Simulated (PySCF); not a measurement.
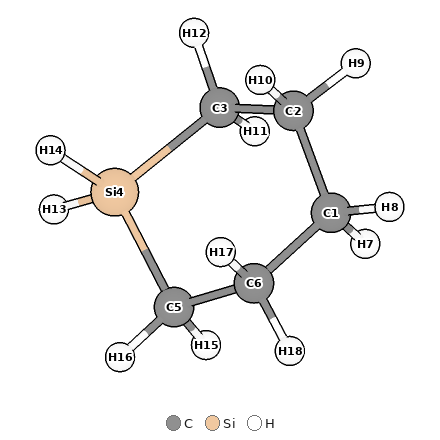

C₅H₁₂Si, SMILES C1CC[SiH2]CC1. Vertical core-electron binding energies by ΔSCF (SCAN, pcX-2 on the ionised atom, pcseg-1 elsewhere, spin-free X2C; PySCF 2.14.0, at a PBE0-D3(BJ)/def2-SVP geometry (no frequency check)), gas phase, against the vacuum level. One atom of each kind was ionised; within a panel, areas follow the number of like atoms and 2j + 1 (2p levels are split by first-order spin-orbit coupling, an approximation), each panel is scaled alone, Gaussians of 1.0 eV full width. Only the regions named are shown. Lines closer than the width merge in the curve. The order of lines from different atoms under 0.3 eV apart is within the error of the method.

**Predict the C 1s and Si 2p photoelectron lines.**

| level | atoms | binding energy (eV) |
| --- | --- | --- |
| C 1s | C2, C6 | 290.5 |
| C 1s | C1 | 290.4 |
| C 1s | C3, C5 | 289.9 |
| Si 2p1/2 | Si4 | 106.7 |
| Si 2p3/2 | Si4 | 106.0 |

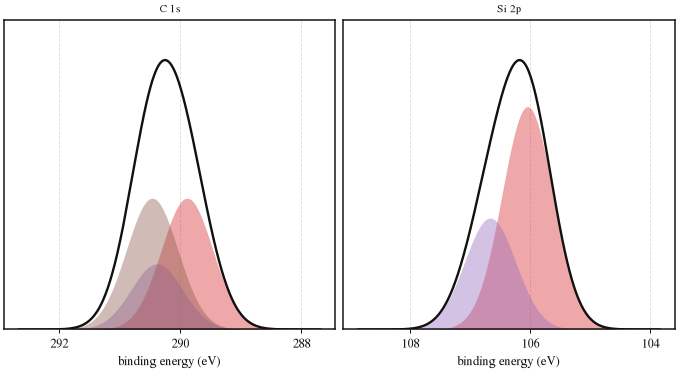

Caveats: one conformer of a flexible molecule.

Timing: the PySCF run behind this (18 atoms in its input) took 37 s of wall time on one thread of Intel Xeon 6975P-C, with a peak memory of 0.77 GiB. The host was shared with other jobs, which can slow a run.
